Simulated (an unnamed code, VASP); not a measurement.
## Cross-check of SnO between VASP and the unnamed code

Aim: how closely do two programs agree when they are given the same cell, functional and k mesh? The cell is generated by rule, not measured, and may not be a known phase. The cell is taken from a series of runs on this material, whose earlier steps may have relaxed or scaled it; both programs get it as it stands.

Main program and level: unnamed code; plane waves, with VASP 6.6.1 beside it; zone-centre phonons at PBEsol.

The structure was built from a prototype and need not be the compound's stable phase.

## 1. The structure

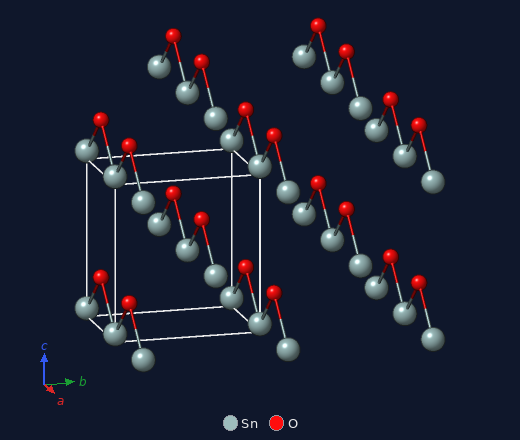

Start, viewed slightly off an axis; tin teal, oxygen red. 2×2×2 cells are drawn. This picture shows the conventional cell, with its axes. Some periodic images of atoms are drawn too.

## 2. The unnamed code: zone-centre phonons, PBEsol

The unnamed code runs on its default PAW (the set named soft_2) files.

Second derivatives magnify differences that forces hide, and they need a tight electronic threshold.

File input.yaml:

```yaml
crystal:
  lattice:
    - [3.1885280598, 0.0, 0.0]
    - [0.0, 2.2717532144, 2.4594723563]
    - [0.0, -2.2717532144, 2.4594723563]
  atoms:
    - { symbol: Sn, position: [0.0, 0.0513929484, 0.0513929484] }
    - { symbol: O, position: [0.5, 0.3294452843, 0.3294452843] }
kpoints:
  mp_grid: { grid: [8, 8, 8] }
hamiltonian:
  xc: pbesol
scf:
  occupations: { method: fixed }
output:
  eigenvalues: true
phonons:
  method: dfpt
  dielectric: true
  rigid_motions: translations
  raman: true
```

Run with:

```bash
$ dft run input.yaml --threads 4 --pin off --max-ram 7168MiB --backend cpu --events-out ev --progress --plain --runs-dir out
```

Numbers of over 12 decimals in the logs are rounded to 6 here.

The program printed:

```text
Engine: dft, aarch64-unknown-linux-gnu
Pseudopotentials: kind: paw
Pseudopotential: Sn, paw, valence charge 14, recommended cutoff 420 eV (normal), Sn.paw
Pseudopotential: O, paw, valence charge 6, recommended cutoff 420 eV (normal), O.paw
Functional definition: PBEsol
  exchange = pbesol_x
  correlation = pbesol_c
Crystal: 2 atoms, lattice volume = 35.631 Å³
Basis set: ecut = 420 eV, 681 PW (Γ), exchange–correlation on 48×48×48 points (8 copies of the dense FFT grid, shifted against one another)
Bands: 14, of which v1, the nominal top of the filled ones, is band 10 counted from 1 (9 counted from 0)
Symmetry: 4 space group operations
k-points: 260 of 512 (irreducible under 1 space group operation, time reversal used)
Non-local potential: Sn, projectors of the file, l = 0: 2, l = 1: 2, l = 2: 2, l = 3: 2
Non-local potential: O, projectors of the file, l = 0: 2, l = 1: 2, l = 2: 1
PAW form: soft (Blöchl's): semilocal exchange-correlation on the pseudo side does not see the compensation charge
PAW frozen core: Sn, regenerated for the run's functional, and the local potential with it (the file was generated under x = pbe(κ = 0.804, μ = 0.219515), c = pbe(β = 0.066725))
PAW frozen core: O, regenerated for the run's functional, and the local potential with it (the file was generated under x = pbe(κ = 0.804, μ = 0.219515), c = pbe(β = 0.066725))
PAW one-centre angular grid: Sn, 590 points (default); XC on 64 Gauss nodes
PAW one-centre angular grid: O, 110 points (default); XC on 64 Gauss nodes
Initial density: superposition of atomic densities (neutral atoms: chi_scale 0, normalization atom), corrected by the library's trained network
Initial wavefunctions: pseudopotential atomic-orbital guess
Functional: x = pbesol(κ = 0.804, μ = 0.123457), c = pbesol(β = 0.046)
SCF iter   1: F=—  HF=-6509.878307 eV  |F-HF|=—  |Δ(HF+E_count)|=         —  Δρ=1.43e-2  dr2=6.68e-2  ethr=1.77e-3  ⟨swp⟩=5.0  Hψ=17990  notcnv=0  defer=507
preconditioner: auto → none  [insulator: Δε(μ)=0.902 eV  Ē_g=19.802 eV  n_scr=6 (ndim 8)  ℏωp=27.8 eV  f_vac=0.003  ε∞_Penn≈3.0]
SCF iter   2: F=—  HF=-6509.880864 eV  |F-HF|=—  |Δ(HF+E_count)|=   2.56e-3  Δρ=1.50e-2  dr2=7.89e-2  ethr=3.34e-4  ⟨swp⟩=2.0  Hψ=7529  notcnv=0  defer=520
SCF iter   3: F=—  HF=-6509.863536 eV  |F-HF|=—  |Δ(HF+E_count)|=   1.73e-2  Δρ=1.46e-3  dr2=5.22e-4  ethr=3.34e-4  ⟨swp⟩=2.0  Hψ=4821  notcnv=0  defer=520
SCF iter   4: F=—  HF=-6509.863484 eV  |F-HF|=—  |Δ(HF+E_count)|=   5.24e-5  Δρ=2.58e-4  dr2=2.10e-5  ethr=2.61e-6  ⟨swp⟩=2.0  Hψ=6877  notcnv=0  defer=520
SCF iter   5: F=—  HF=-6509.863477 eV  |F-HF|=—  |Δ(HF+E_count)|=   6.37e-6  Δρ=8.90e-5  dr2=1.34e-6  ethr=1.05e-7  ⟨swp⟩=2.0  Hψ=6206  notcnv=0  defer=21
SCF iter   6: F=—  HF=-6509.863478 eV  |F-HF|=—  |Δ(HF+E_count)|=   3.06e-7  Δρ=2.65e-5  dr2=1.74e-7  ethr=6.70e-9  ⟨swp⟩=2.2  Hψ=6235  notcnv=0
SCF iter   7: F=—  HF=-6509.863478 eV  |F-HF|=—  |Δ(HF+E_count)|=   1.35e-8  Δρ=2.57e-6  dr2=1.36e-9  ethr=8.69e-10  ⟨swp⟩=2.0  Hψ=6160  notcnv=0
SCF iter   8: F=-6509.863478 eV  HF=-6509.863478 eV  |F-HF|=0.00e0  |Δ(HF+E_count)|=   1.20e-9  Δρ=3.69e-7  dr2=2.61e-11  ethr=1.00e-12  ⟨swp⟩=8.8  Hψ=20460  notcnv=0
SCF 1 converged in 8 iterations: F = -6509.863478 eV  dr2 = 2.61e-11
  greatest PAW one-centre occupation: 0.993 electrons in one spin orbital (limit 2), on the Sn atom at site 0 (counted from 0), in its partial waves of l = 2
NSCF: frozen V_eff on 2 k-points
DFPT response loops at Γ: preconditioner auto → none (the input reference at scf.mixing.eps_inf says where Resta's filter doesn't serve); β = 0.50; Broyden in place of MSR1
── the response to a field inside a basis, on 12×12×12 k-points: an SCF that follows is theirs, and a resumed run solves both again ──
Bands: 11, of which v1, the nominal top of the filled ones, is band 10 counted from 1 (9 counted from 0)
k-points: 252
Initial density: handed on by an earlier stage of this run
Initial wavefunctions: pseudopotential atomic-orbital guess (no wavefunctions were taken with the density)
Eigensolver: Dense (252 Hₖ)
SCF iter   1: F=—  HF=-6509.867630 eV  |F-HF|=—  |Δ(HF+E_count)|=         —  Δρ=5.54e-4  dr2=1.72e-5  ethr=1.00e-1
preconditioner: auto → none  [insulator: Δε(μ)=1.197 eV  Ē_g=16.250 eV  n_scr=6 (ndim 8)  ℏωp=27.8 eV  f_vac=0.001  ε∞_Penn≈3.9]
SCF iter   2: F=—  HF=-6509.867639 eV  |F-HF|=—  |Δ(HF+E_count)|=   8.95e-6  Δρ=2.83e-4  dr2=1.39e-5  ethr=8.58e-8
SCF iter   3: F=—  HF=-6509.867641 eV  |F-HF|=—  |Δ(HF+E_count)|=   2.10e-6  Δρ=2.04e-4  dr2=7.39e-6  ethr=6.93e-8
SCF iter   4: F=—  HF=-6509.867641 eV  |F-HF|=—  |Δ(HF+E_count)|=   3.74e-7  Δρ=1.85e-5  dr2=3.92e-8  ethr=3.70e-8
SCF iter   5: F=—  HF=-6509.867641 eV  |F-HF|=—  |Δ(HF+E_count)|=   1.80e-8  Δρ=2.10e-6  dr2=7.31e-10  ethr=1.96e-10
SCF iter   6: F=-6509.867641 eV  HF=-6509.867641 eV  |F-HF|=8.19e-12  |Δ(HF+E_count)|=  3.64e-12  Δρ=3.73e-7  dr2=2.33e-11  ethr=3.65e-12
SCF 1 converged in 6 iterations: F = -6509.867641 eV  dr2 = 2.33e-11
DFPT response loops at Γ: mixed as the last ones told, above
DFPT response loops at Γ: mixed as the last ones told, above
WARN: field response: ε∞ stands inside a basis, on 12×12×12 points; the force constants stand on the 8×8×8 k-mesh, whose period is 8.70 times the interband length at k = (-0.5000, 0.0000, 0.0000), direct gap 1.399 eV, under 14: take them and everything formed from them as unconverged, and compare with a denser kpoints.mp_grid
SCF converged after 8 iterations
Free energy (F): -6509.863478 eV
Harris-Foulkes:  -6509.863478 eV  (|F-HF|=0.00e0)
Internal energy: -6509.863478 eV  (E = F + TS)
E sigma→0 (E₀):  -6509.863478 eV
Fermi energy:    8.514992 eV
--- Per-component energies (eV) ---
  E_band       = -99.970860
  E_kinetic    = 359.759366
  E_local      = -1234.152436  (includes V_loc(G=0)·N_el)
  E_nonlocal   = 17.846792
  E_hartree    = 667.228417
  E_xc         = -452.109374
  E_vxc        = -190.197632  (∫ρ·V_xc dr)
  E_paw        = -4215.723333  (= ΣΔE_a)
  E_vpaw       = -387.686275  (= ΣTr[D̂ρ^β])
  E_aug_tail   = 0.002361  (compensation charges beyond the density's cutoff)
  E_ewald      = -1653.035399
  E_core_change = 0.320128  (= ΣΔE_core)
  E_smearing   = -0.000000  (= −TS)
  E_closure    = 0.000000  (closes the sum)
  Σ components = -6509.863478   (vs F -6509.863478, Δ=0.00e0)
--- Band table (eV; the first three rows and the last of 260) ---
  k-point 0: bands = [... 6 lower, 2.3699, 5.4096, 6.0917, 6.4060, 12.6755, 14.9479, 17.6619, 19.5024]
  k-point 1: bands = [... 6 lower, 2.2374, 5.4629, 5.9731, 6.5595, 12.5019, 14.6944, 17.6091, 19.2449]
  k-point 2: bands = [... 6 lower, 1.8849, 5.5955, 5.9069, 6.8495, 11.5461, 14.8839, 17.4722, 19.1949]
  k-point 259: bands = [... 6 lower, 2.8428, 4.1842, 5.7593, 7.2194, 9.5552, 12.0569, 12.3666, 18.4631]
--- Phonons (Γ-DFPT): 6 representative perturbations + reference, on 260 of 512 k-points (Σ response iterations 19) ---
  k mesh reduced under 1 symmetry operation, with k and −k counted as one. Each operation leaves every solved perturbation unchanged. A smaller set is not considered because the run solves the response to a homogeneous field
  ASR residual: 5.531e-4 → 0.000e0 eV/Å²; symmetrization residual: 2.218e-6 eV/Å²
  ASR residual per site (eV/Å²): 5.53e-4 1.40e-4
  Γ frequencies (cm⁻¹): 0.00 0.00 0.00 98.66 313.57 375.76
  ε∞ (high-frequency dielectric tensor):
       11.076955    -0.000000    -0.000000
       -0.000000     9.953896     0.000000
       -0.000000     0.000000     8.855131
  ε⁰ (static dielectric tensor: ions relaxed, cell fixed):
       29.610631    -0.000000    -0.000000
       -0.000000    64.775196     0.000000
       -0.000000     0.000000    14.538256
  ε⁰ − ε∞ (ionic part):
       18.533677    -0.000000    -0.000000
       -0.000000    54.821300     0.000000
       -0.000000     0.000000     5.683124
  softest optical mode at Γ: 98.66 cm⁻¹; the repairs (sum rule, projections) moved no ω² at Γ by more than (1.62 cm⁻¹)²
  Born effective charges Z* (e; rows j = field, columns β = displacement):
    site 0:
         4.31332   -0.00000   -0.00000
        -0.00000    2.33416    0.00000
        -0.00000    0.00000    2.86221
    site 1:
        -4.31332    0.00000    0.00000
         0.00000   -2.33416   -0.00000
         0.00000   -0.00000   -2.86221
  Z* charge neutrality: 2.283e-3 e pre-enforcement
  solved inside a basis spanned on kpoints, on 12×12×12 k-points transformed towards the longest dipole: ε∞ is read to err by 5.3e-2, Z* by 4.4e-2 e (field_mesh: kpoints solves on kpoints); Z* is corrected for what the basis lacks
  Raman tensors (in the event stream and the table raman_tensors.tsv): an entry may err by 1.5e1 Å², one of the second-order susceptibility by 1.0e2 pm/V (basis, points and sum rule); their sum over the sites missed zero by 1.919e-4 Å² ahead of its enforcement
  optical modes at Γ without the LO–TO term, one row a degenerate level:
      ω (cm⁻¹)  modes    IR ((D/Å)²/amu)  static Raman (Å⁴/amu)  depolarisation
         98.66      1             8.9154                 5.0110           0.750
        313.57      1            30.4440               203.9909           0.750
        375.76      1            13.4055              1235.8019           0.039
  optical modes at Γ + LO–TO along q̂ = [1.0000, 0.0000, 0.0000]:
      ω (cm⁻¹)  modes    IR ((D/Å)²/amu)  static Raman (Å⁴/amu)  depolarisation
         98.66      1             8.9154                 5.0110           0.750
        375.76      1            13.4055              1235.8019           0.039
        512.69      1            30.4440               122.8551           0.750
  optical modes at Γ + LO–TO along q̂ = [0.0000, 1.0000, 0.0000]:
      ω (cm⁻¹)  modes    IR ((D/Å)²/amu)  static Raman (Å⁴/amu)  depolarisation
        251.69      1             8.9154               121.5805           0.750
        313.57      1            30.4440               203.9909           0.750
        375.76      1            13.4055              1235.8019           0.039
  optical modes at Γ + LO–TO along q̂ = [0.0000, 0.0000, 1.0000]:
      ω (cm⁻¹)  modes    IR ((D/Å)²/amu)  static Raman (Å⁴/amu)  depolarisation
         98.66      1             8.9154                 5.0110           0.750
        313.57      1            30.4440               203.9909           0.750
        481.48      1            13.4055               864.6919           0.128
```

Elapsed: 2.6 min, on 4 threads of Arm Neoverse V2, shared host.

(Continued in part 2 of 2.)

[Lines on the potential files, build, host, timing and source positions are cut from VASP's logs without a mark.]

[Logs are printed without paths, hosts, clocks, repeated set-up lines and the standing remarks that a program may print on its own settings, such as how far it seeks lower states.]

[Hosts, paths, dates, database ids (printed as entryN), source tags and the programs' standing remarks are cut or masked in the printed files.]
